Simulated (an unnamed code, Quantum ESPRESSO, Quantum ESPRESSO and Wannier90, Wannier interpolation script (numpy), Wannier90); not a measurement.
# 2H RuCl2 monolayer: anomalous Hall and Nernst conductivities from Wannier functions

Wanted: a Wannier model of 2H RuCl2 monolayer with spin–orbit coupling, checked against the run, and its Hall response.

Main program and level: Quantum ESPRESSO and Wannier90; PBE with U = 2 eV on Ru, plane waves, spinors with spin–orbit coupling; Wannier interpolation.

## (1) Set-up

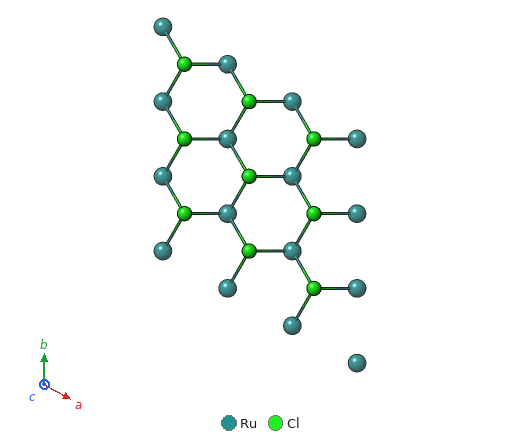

The starting structure, seen from above (ruthenium teal, chlorine green). 3×3×1 cells are drawn. Bonds to atoms that aren't drawn are left out. Some periodic images of atoms are drawn too.

The cell holds 3 atoms: 1 Ru and 2 Cl. Cell: a = 3.160 Å, b = 3.160 Å, c = 16.210 Å, α = 90.0°, β = 90.0°, γ = 120.0°. own sheet built from covalent radii, 13 A of vacuum; start for a relaxation. Vacuum lies along c.

 

## (2) Coarse relaxation

The built sheet is only a guess, so atoms and in-plane cell are relaxed first, cheaply: no spin–orbit coupling and a coarse mesh. The height of the cell is held.

The input, input.yaml:

```yaml
crystal:
  lattice:
    - [3.15952, 0.0, 0.0]
    - [-1.57976, 2.736225, 0.0]
    - [0.0, 0.0, 16.21]
  atoms:
    - { symbol: Ru, position: [0.0, 0.0, 0.5], spin: 2.0 }
    - { symbol: Cl, position: [0.33333333, 0.66666667, 0.5990763] }
    - { symbol: Cl, position: [0.33333333, 0.66666667, 0.4009237] }
magnetization:
  spin_polarized: true
kpoints:
  mp_grid: { grid: [6, 6, 1] }
scf:
  occupations: { method: fermi_dirac, width: 0.05 }
  max_iter: 100
hamiltonian:
  xc: pbe
  hubbard: { sites: [{ species: Ru, l: d, u_eff: 2.0 }] }
relax:
  adjacent_minimum: "off"
  f_tol: 0.05
  max_steps: 40
  cell: { fix: [c, alpha, beta] }
```

Started as:

```sh
$ dft run input.yaml --threads 4 --pin off --max-ram 10240MiB --backend cpu --events-out ev --progress --plain --runs-dir out
```

Numbers of over 12 decimals in the logs are rounded to 6 here.

What it wrote:

```text
Ru: projections on atomic orbitals take those of the free atom [Ar 3d10] 4s2 4p6 4d7 5s1, of charge +0.00 (hamiltonian.pseudopotentials.projection_atoms); the dataset's partial waves leave at most 8.1e-6 of an orbital's norm unspanned inside its sphere
[...]
cell:  # Å, volume = 178.9609 Å³
    - [3.570444, 0, 0.0]
    - [-1.785222, 3.092095, 0.0]
    - [0.0, 0.0, 16.21]
  atoms:
    - { symbol: Ru, position: [3.700743442989876e-17, 3.289549685743083e-17, 0.5] }
    - { symbol: Cl, position: [0.333333, 0.666667, 0.599699] }
    - { symbol: Cl, position: [0.333333, 0.666667, 0.400301] }
[key lines of the parts left out:]
SCF converged after 9 iterations
Magnetization: 3.9985 μB (16.9993 up, 13.0007 down)
Free energy (F): -8036.342435 eV
Fermi energy:    -1.455696 eV
P = ⅓ Tr σ = 0.0355 GPa (0.355 kbar)
```

Elapsed: 11 s, on 4 threads of Arm Neoverse V1, shared host; peak memory 0.46 GiB.

Relaxation path:

```
step  energy less that of the first step (eV)  largest force component (eV/Å)  pressure (GPa)  volume (Å³)
   1                                   0.0000                          2.0804            8.42       140.14
   2                                  -0.6637                          0.2836            2.10       154.47
   3                                  -0.7806                          0.2305            0.85       168.80
   4                                  -0.8030                          0.0653           -0.21       178.03
   5                                  -0.8041                          0.0057            0.01       176.56
  6*                                  -0.8163                          0.0064            0.15       176.56
   7                                  -0.8178                          0.0160            0.04       178.96
  8*                                  -0.8179                          0.0160            0.04       178.96
```

Relaxation steps marked * repeat the geometry before them on a plane-wave basis chosen anew for their cell, so energy and pressure can jump there.

The run keeps the 12 symmetry operations that it works with, so distortions that break them were not tested.

```csv
cell as run,before,after,change
a (Å),3.160,3.570,+13.0 %
b (Å),3.160,3.570,+13.0 %
```

The atoms that moved most (Å, along periodic axes as changes of fractional coordinates times the final cell, across vacuum about the mean position):

```
atom     dx     dy      dz  length
 Cl2  0.000  0.000   0.010   0.010
 Cl3  0.000  0.000  -0.010   0.010
```

Final coordinates:

```cif
data_structure
_symmetry_space_group_name_H-M 'P 1'
_symmetry_Int_Tables_number 1
_cell_length_a 3.5704
_cell_length_b 3.5704
_cell_length_c 16.2100
_cell_angle_alpha 90.000
_cell_angle_beta 90.000
_cell_angle_gamma 120.000
_cell_volume 178.96
loop_
_atom_site_label
_atom_site_type_symbol
_atom_site_fract_x
_atom_site_fract_y
_atom_site_fract_z
_atom_site_occupancy
Ru1 Ru 0.00000 0.00000 0.50000 1
Cl2 Cl 0.33333 0.66667 0.59970 1
Cl3 Cl 0.33333 0.66667 0.40030 1
```

## (3) Relaxation

A finer mesh and a tighter force limit carry the relaxation on; a new start also renews the basis for the changed cell.

input.yaml, the sections that differ from step 2:

```yaml
crystal:
  lattice:
    - [3.5704442185, 0.0, 0.0]
    - [-1.7852221093, 3.092095396, 0.0]
    - [0.0, 0.0, 16.21]
  atoms:
    - { symbol: Ru, position: [0.0, 0.0, 0.5], spin: 2.0 }
    - { symbol: Cl, position: [0.3333333333, 0.6666666667, 0.599699195] }
    - { symbol: Cl, position: [0.3333333333, 0.6666666667, 0.400300805] }
kpoints:
  mp_grid: { grid: [8, 8, 1] }
relax:
  adjacent_minimum: "off"
  f_tol: 0.01
  max_steps: 60
  cell: { fix: [c, alpha, beta] }
# magnetization, scf, hamiltonian: as in step 2
```

What it wrote:

```text
[...]
Crystal: 3 atoms, lattice volume = 178.961 Å³
Basis set: ecut = 420 eV, 3457 PW (Γ), exchange–correlation on 48×48×240 points (8 copies of the dense FFT grid, shifted against one another)
Bands: 20, of which v1, the nominal top of the filled ones, is band 15 counted from 1 (14 counted from 0)
Symmetry: 12 space group operations
[...]
--- Relaxed structure (3 steps of the walk, 3 accepted, 1 SCFs on fresh bases) ---
[...]
cell:  # Å, volume = 178.6915 Å³
    - [3.567756, 2.8845899132498124e-11, 0]
    - [-1.783878, 3.089767, 0]
    - [0, 0, 16.21]
  atoms:
    - { symbol: Ru, position: [0, -2.878355989888598e-17, 0.5] }
    - { symbol: Cl, position: [0.333333, 0.666667, 0.599891] }
    - { symbol: Cl, position: [0.333333, 0.666667, 0.400109] }
[key lines of the parts left out:]
SCF converged after 8 iterations
Magnetization: 3.9996 μB (16.9998 up, 13.0002 down)
Free energy (F): -8036.344113 eV
Fermi energy:    -1.397334 eV
P = ⅓ Tr σ = -0.0078 GPa (-0.078 kbar)
```

Elapsed: 9.8 s, on 4 threads; peak memory 0.47 GiB; 36 s of CPU time.

Little changed from the start: no atom moved by 0.005 Å and no cell edge by 0.1 %.

The relaxations use PAW potentials, the runs below norm-conserving ones.

## (4) The state with spin–orbit coupling

Anomalous and spin Hall currents need spin–orbit coupling here, so the states are spinors from the start. The run fixes the density and the energy scale for the windows of the Wannier step. With the coupling on, the direction of the moments lowers the symmetry and decides which components may be finite.

Starting order: parallel moments, majority spin along (0.00, 0.00, 1.00).

The input, scf.in:

```
&control
  calculation = 'scf', prefix = 'w', outdir = './tmp', pseudo_dir = './pseudo'
/
&system
  ibrav = 0, nat = 3, ntyp = 2
  ecutwfc = 71
  occupations = 'smearing', smearing = 'fd', degauss = 0.003675
  nbnd = 39
  noncolin = .true., lspinorb = .true.
  starting_magnetization(1) = 0.188, angle1(1) = 0.0000, angle2(1) = 0.0000
/
&electrons
  conv_thr = 1e-09, mixing_beta = 0.4, mixing_mode = 'plain', electron_maxstep = 100
/
CELL_PARAMETERS angstrom
 3.56775563 0.00000000 0.00000000
 -1.78387782 3.08976701 -0.00000000
 0.00000000 0.00000000 16.21000000
ATOMIC_SPECIES
 Ru 1.0 Ru.upf
 Cl 1.0 Cl.upf
ATOMIC_POSITIONS crystal
 Ru -0.00000000 -0.00000000 0.50000000
 Cl 0.33333333 0.66666667 0.59989064
 Cl 0.33333333 0.66666667 0.40010936
K_POINTS automatic
 7 7 1 0 0 0
HUBBARD ortho-atomic
 U Ru-4d 2.0
```

Started as:

```sh
$ OMP_NUM_THREADS=1 mpirun -n 4 pw.x -nk 4 -in scf.in > scf.out
```

What it wrote:

```text
[excerpt: banner, timings and solver notes left out]
Program PWSCF v.7.5 starts
     bravais-lattice index     =            0
     lattice parameter (alat)  =       6.7421  a.u.
     unit-cell volume          =    1205.8699 (a.u.)^3
     number of atoms/cell      =            3
     number of atomic types    =            2
     number of electrons       =        30.00
     number of Kohn-Sham states=           39
     kinetic-energy cutoff     =      71.0000  Ry
     charge density cutoff     =     284.0000  Ry
     scf convergence threshold =      1.0E-09
     mixing beta               =       0.4000
     number of iterations used =            8  plain     mixing
     Exchange-correlation= PBE
                           (   1   4   3   4   0   0   0)
     Noncollinear calculation with spin-orbit
     Hubbard projectors: ortho-atomic
     Hubbard parameters of DFT+U (Dudarev formulation) in eV:
     U(Ru-4d) =  2.0000
     Internal variables: lda_plus_u =T, lda_plus_u_kind = 0
     Internal variables: orbital_resolved =F, hub_pot_fix =F, apply_U = F
     celldm(1)=   6.742081  celldm(2)=   0.000000  celldm(3)=   0.000000
     celldm(4)=   0.000000  celldm(5)=   0.000000  celldm(6)=   0.000000
     crystal axes: (cart. coord. in units of alat)
               a(1) = (   1.000000   0.000000   0.000000 )
               a(2) = (  -0.500000   0.866025  -0.000000 )
               a(3) = (   0.000000   0.000000   4.543473 )
     reciprocal axes: (cart. coord. in units 2 pi/alat)
               b(1) = (  1.000000  0.577350 -0.000000 )
               b(2) = (  0.000000  1.154701  0.000000 )
               b(3) = ( -0.000000  0.000000  0.220096 )
     PseudoPot. # 1 for Ru read from file:
     ./pseudo/Ru.upf
     Pseudo is Norm-conserving + core correction, Zval = 16.0
     Generated using ONCVPSP code by D. R. Hamann
     PseudoPot. # 2 for Cl read from file:
     ./pseudo/Cl.upf
     Pseudo is Norm-conserving + core correction, Zval =  7.0
     Generated using ONCVPSP code by D. R. Hamann
     atomic species   valence    mass     pseudopotential
     Ru               16.00     1.00000     Ru( 1.00)
     Cl                7.00     1.00000     Cl( 1.00)
     12 Sym. Ops. (no inversion) found
   Cartesian axes
     site n.     atom                  positions (alat units)
         1        Ru     tau(   1) = (   0.0000000   0.0000000   2.2717363  )
[... cut ...]
    -3.8113  -3.3796  -2.8886  -2.3894  -2.1814  -1.7592  -0.4711  -0.1401
     0.7199   0.9961   3.5010   4.3887   5.0815   5.6036   6.3350
          k =-0.1429 0.5774 0.0000 ( 12219 PWs)   bands (ev):
   -75.1816 -72.7462 -47.1984 -46.1072 -44.4406 -42.7054 -42.0250 -41.7436
   -16.4953 -16.2719 -16.1137 -15.8297  -6.9437  -6.8151  -6.3172  -6.1579
    -5.8959  -5.5096  -5.4647  -4.9772  -4.7856  -4.7653  -4.5668  -4.4149
    -3.8778  -3.4346  -3.1030  -2.1592  -1.9619  -1.7792  -0.6218  -0.0029
     0.9589   1.0155   3.4766   4.2915   4.6875   5.3894   6.8000
          k =-0.2857 0.4949 0.0000 ( 12221 PWs)   bands (ev):
   -75.1812 -72.7463 -47.1995 -46.1072 -44.4414 -42.7054 -42.0250 -41.7453
   -16.4787 -16.2591 -16.0877 -15.8147  -7.0081  -6.5942  -6.2641  -5.8479
    -5.6294  -5.5266  -5.4422  -5.4376  -4.9835  -4.9651  -4.8490  -4.7222
    -3.8996  -3.4801  -2.8492  -2.1524  -1.8812  -1.7575  -0.8825   0.1489
     0.8918   1.0904   3.8215   4.6109   4.6709   5.4323   6.9025
     the Fermi energy is    -1.3682 ev
!    total energy              =    -267.65061096 Ry
     estimated scf accuracy    <          1.7E-10 Ry
     smearing contrib. (-TS)   =      -0.00001163 Ry
     internal energy E=F+TS    =    -267.65059933 Ry
     The total energy is F=E-TS. E is the sum of the following terms:
     one-electron contribution =    -898.28516628 Ry
     hartree contribution      =     450.61818968 Ry
     xc contribution           =     -51.98919659 Ry
     ewald contribution        =     231.94265754 Ry
     Hubbard energy            =       0.06291633 Ry
     total magnetization       =    -0.00     0.00     3.94 Bohr mag/cell
     absolute magnetization    =     3.95 Bohr mag/cell
     convergence has been achieved in  19 iterations
     XML data file, charge density, pseudopotentials, collected wavefunctions
     Called by init_run:
     Called by electrons:
     Called by c_bands:
     Called by *egterg:
     Called by h_psi:
     General routines
     Parallel routines
     Hubbard U routines
=------------------------------------------------------------------------------=
   JOB DONE.
=------------------------------------------------------------------------------=
Note: The following floating-point exceptions are signalling: IEEE_UNDERFLOW_FLAG
Note: The following floating-point exceptions are signalling: IEEE_UNDERFLOW_FLAG
Note: The following floating-point exceptions are signalling: IEEE_UNDERFLOW_FLAG
Note: The following floating-point exceptions are signalling: IEEE_UNDERFLOW_FLAG
Note: The following floating-point exceptions are signalling: IEEE_UNDERFLOW_FLAG
Note: The following floating-point exceptions are signalling: IEEE_UNDERFLOW_FLAG
Note: The following floating-point exceptions are signalling: IEEE_UNDERFLOW_FLAG
```

Hardware: 4 MPI ranks.

Read from the output:

```
Fermi energy           : -1.368 eV
magnetization          : 0, 0, 3.94 μB
absolute magnetization : 3.95 μB
```

Spin moment in the sphere by atom:

```
atom  x (μB)  y (μB)  z (μB)  size
 Ru1    0.00    0.00    2.98  2.98
 Cl2    0.00    0.00    0.26  0.26
 Cl3    0.00    0.00    0.26  0.26
```

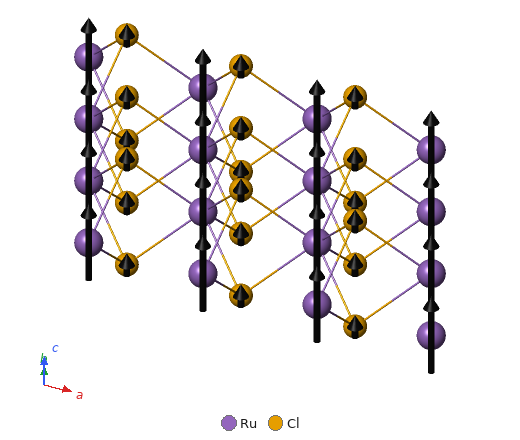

Spin moment in the sphere as arrows, the longest 2.98 μB. Each arrow also spans its atom, so small moments look longer than they are. Bonds to atoms that aren't drawn are left out. 3×3×1 cells are drawn. Some periodic images of atoms are drawn too.

The run ends ferromagnetic, in the typed pattern.

## (5) States along a path

A path that lies mostly off the mesh serves as the test of the interpolation.

The input, bands.in:

```
&control
  calculation = 'bands', prefix = 'w', outdir = './tmp', pseudo_dir = './pseudo', verbosity = 'low'
/
&system
  ibrav = 0, nat = 3, ntyp = 2
  ecutwfc = 71
  occupations = 'smearing', smearing = 'fd', degauss = 0.003675
  nbnd = 39
  noncolin = .true., lspinorb = .true.
  starting_magnetization(1) = 0.188, angle1(1) = 0.0000, angle2(1) = 0.0000
/
&electrons
  conv_thr = 1e-09, mixing_beta = 0.4, mixing_mode = 'plain', electron_maxstep = 100, diago_full_acc = .true.
/
CELL_PARAMETERS angstrom
 3.56775563 0.00000000 0.00000000
 -1.78387782 3.08976701 -0.00000000
 0.00000000 0.00000000 16.21000000
ATOMIC_SPECIES
 Ru 1.0 Ru.upf
 Cl 1.0 Cl.upf
ATOMIC_POSITIONS crystal
 Ru -0.00000000 -0.00000000 0.50000000
 Cl 0.33333333 0.66666667 0.59989064
 Cl 0.33333333 0.66666667 0.40010936
K_POINTS crystal_b
4
 0.00000000 0.00000000 0.00000000 10
 0.50000000 0.00000000 0.00000000 10
 0.33333333 0.33333333 0.00000000 10
 0.00000000 0.00000000 0.00000000 10
HUBBARD ortho-atomic
 U Ru-4d 2.0
```

Started as:

```sh
$ OMP_NUM_THREADS=1 mpirun -n 4 pw.x -nk 4 -in bands.in > bands.out
```

What it wrote:

```text
[excerpt: banner, timings and solver notes left out]
[banner, memory and clock lines left out]
     bravais-lattice index     =            0
     lattice parameter (alat)  =       6.7421  a.u.
     unit-cell volume          =    1205.8699 (a.u.)^3
     number of atoms/cell      =            3
     number of atomic types    =            2
     number of electrons       =        30.00
     number of Kohn-Sham states=           39
     kinetic-energy cutoff     =      71.0000  Ry
     charge density cutoff     =     284.0000  Ry
     Exchange-correlation= PBE
[...]
     Hubbard U routines
Note: The following floating-point exceptions are signalling: IEEE_UNDERFLOW_FLAG
Note: The following floating-point exceptions are signalling: IEEE_UNDERFLOW_FLAG
Note: The following floating-point exceptions are signalling: IEEE_UNDERFLOW_FLAG
Note: The following floating-point exceptions are signalling: IEEE_UNDERFLOW_FLAG
Note: The following floating-point exceptions are signalling: IEEE_UNDERFLOW_FLAG
Note: The following floating-point exceptions are signalling: IEEE_UNDERFLOW_FLAG
Note: The following floating-point exceptions are signalling: IEEE_UNDERFLOW_FLAG
```

## (6) States on the Wannier mesh

This interface needs every point of a uniform mesh, without symmetry, and many empty states for the outer window.

The input, nscf.in:

```
&control
  calculation = 'nscf', prefix = 'w', outdir = './tmp', pseudo_dir = './pseudo', verbosity = 'low'
/
&system
  ibrav = 0, nat = 3, ntyp = 2
  ecutwfc = 71
  occupations = 'smearing', smearing = 'fd', degauss = 0.003675
  nbnd = 102
  noncolin = .true., lspinorb = .true.
  starting_magnetization(1) = 0.188, angle1(1) = 0.0000, angle2(1) = 0.0000
  nosym = .true., noinv = .true.
/
&electrons
  conv_thr = 1e-09, mixing_beta = 0.4, mixing_mode = 'plain', electron_maxstep = 100, diago_full_acc = .true.
/
CELL_PARAMETERS angstrom
 3.56775563 0.00000000 0.00000000
 -1.78387782 3.08976701 -0.00000000
 0.00000000 0.00000000 16.21000000
ATOMIC_SPECIES
 Ru 1.0 Ru.upf
 Cl 1.0 Cl.upf
ATOMIC_POSITIONS crystal
 Ru -0.00000000 -0.00000000 0.50000000
 Cl 0.33333333 0.66666667 0.59989064
 Cl 0.33333333 0.66666667 0.40010936
K_POINTS crystal
25
 0.0000000000 0.0000000000 0.0000000000 0.04000000
 0.0000000000 0.2000000000 0.0000000000 0.04000000
 0.0000000000 0.4000000000 0.0000000000 0.04000000
 ... (the rest of the uniform mesh)
HUBBARD ortho-atomic
 U Ru-4d 2.0
```

Started as:

```sh
$ OMP_NUM_THREADS=1 mpirun -n 4 pw.x -nk 4 -in nscf.in > nscf.out
```

What it wrote:

```text
[excerpt: banner, timings and solver notes left out]
[banner, memory and clock lines left out]
     bravais-lattice index     =            0
     lattice parameter (alat)  =       6.7421  a.u.
     unit-cell volume          =    1205.8699 (a.u.)^3
     number of atoms/cell      =            3
     number of atomic types    =            2
     number of electrons       =        30.00
     number of Kohn-Sham states=          102
     kinetic-energy cutoff     =      71.0000  Ry
     charge density cutoff     =     284.0000  Ry
[...]
Hubbard U routines
Note: The following floating-point exceptions are signalling: IEEE_UNDERFLOW_FLAG
Note: The following floating-point exceptions are signalling: IEEE_UNDERFLOW_FLAG
Note: The following floating-point exceptions are signalling: IEEE_UNDERFLOW_FLAG
Note: The following floating-point exceptions are signalling: IEEE_UNDERFLOW_FLAG
Note: The following floating-point exceptions are signalling: IEEE_UNDERFLOW_FLAG
Note: The following floating-point exceptions are signalling: IEEE_UNDERFLOW_FLAG
Note: The following floating-point exceptions are signalling: IEEE_UNDERFLOW_FLAG
[key lines of the parts left out:]
the Fermi energy is    -1.3434 ev
```

## (7) Overlaps, projections and spin matrices

Overlaps between neighbouring points give spreads and the position operator; the spin matrices serve the spin current.

The input, pw2wan.in:

```
&inputpp
  outdir = './tmp', prefix = 'w', seedname = 'w'
  write_mmn = .true., write_amn = .true., write_spn = .true., spn_formatted = .true.
/
```

Started as:

```sh
$ OMP_NUM_THREADS=1 mpirun -n 4 pw2wannier90.x -in pw2wan.in > pw2wannier90.out
```

What it wrote:

```text
[excerpt: banner, timings and solver notes left out]
[banner, memory and clock lines left out]
     Reading nscf_save data
     ./tmp/w.save/
     IMPORTANT: XC functional enforced from input :
     Exchange-correlation= PBE
                           (   1   4   3   4   0   0   0)
     Any further DFT definition will be discarded
     Please, verify this is what you really want
     Reading collected, re-writing distributed wavefunctions
      Spin CASE ( non-collinear )
  Wannier mode is: standalone
  -----------------
  *** Reading nnkp
  -----------------
[...]
0.000000    0.000000    2.271736  2  1  1    1.000000
[... cut ...]
  *** Compute  A projections
  Number of local k points =       25
  AMN calculated
  ---------------
  *** Compute  M
  ---------------
  Number of local k points =       25
  MMN calculated
  ------------------
  *** Compute  Spin
  ------------------
  Number of local k points =       25
  SPIN calculated
  *** Orbital terms are not computed
  *** SHC terms are not computed
  ----------------
  *** Write bands
  ----------------
  *** Plot info is not printed
  *** Parity info is not printed
  ------------
  *** Stop pp
  ------------
     Internal routines:
     Internal routines:
```

[end of part 1 of 3]

[Logs and program files are shortened in this print: banners, set-up blocks, solver, clock and traceback lines can be left out without a mark of their own.]

[Logs are printed without paths, hosts, clocks, repeated set-up lines and the standing remarks that a program may print on its own settings, such as how far it seeks lower states.]

[Hosts, paths, dates, database ids (printed as entryN), source tags and the programs' standing remarks are cut or masked in the printed files.]

[Where a cell is said to come from a database of computed structures, the database is the Materials Project.]

[Lattice constants of own cells that a recipe calls measured were typed without a cited source.]
